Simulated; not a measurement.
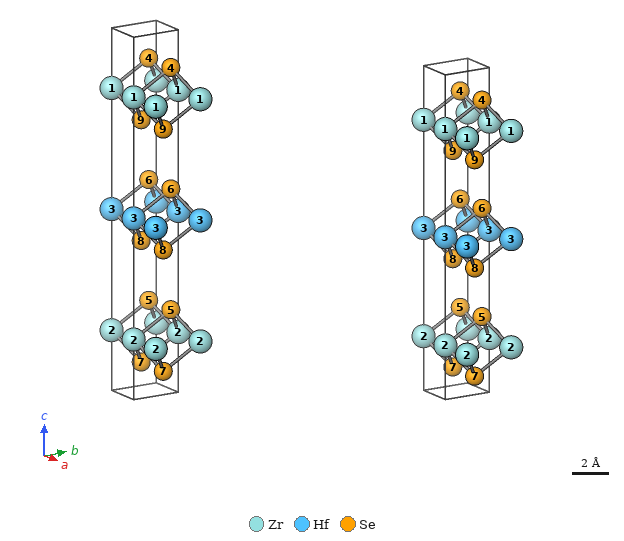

Two geometries of solid HfZr$_{2}$Se$_{6}$ (a generated structure, set up in P-3m1) (coarse preliminary run), drawn at one scale. One is the start of a relaxation, the other its converged end. The picture is a ball-and-stick view of the cell of the calculation, repeated 2 × 1 × 1 with one cell outlined, seen slightly off an axis.

Theory: DFT PBE, scalar-relativistic, plane waves, PAW. Set-up: plane-wave cutoff 420 eV; k-point mesh 6 × 6 × 1; occupations gaussian; smearing width 0.1 eV; no spin polarisation; cell and atoms relaxed; force threshold 0.04 eV/Å; at most 70 steps.

**Which geometry has the lower energy?**

The left one is the relaxed one. Over 5 accepted moves (7 points after the start) the energy falls by 31.4 meV per atom. Largest force component: 0.73 eV/Å at the start, 0.0031 eV/Å at the end. Pressure: 5.11 GPa at the start and 0.01 GPa at the end. The line search rejected the trial step at point 1 of the run. At 1 point the geometry stayed and the basis and grid were re-selected for the new cell (energy shift of 0.7 meV per atom at most each time). The largest moves relative to the cell, 0.14 Å, are those of Se5, Se6, Se8 and Se9. Se8 goes along +c. By element the largest moves are Se 0.14 Å, Zr 0.02 Å. Hf stays in place. The volume changes by +14.7 %, with a = b 3.748 → 3.798 Å (+1.3 %), c 18.331 → 20.466 Å (+11.6 %). Among the contacts that change: Zr1–Se4 2.649 → 2.704 Å, Hf3–Se6 2.649 → 2.693 Å. The space group stays P-3m1 (No. 164). The run took 2.1 min on 1 thread of Intel(R) Xeon(R) Processor @ 2.70GHz, on a shared host, peak memory 0.64 GiB.

Limits of the set-up: layers or molecules are held without a dispersion correction, so their spacing is unreliable.
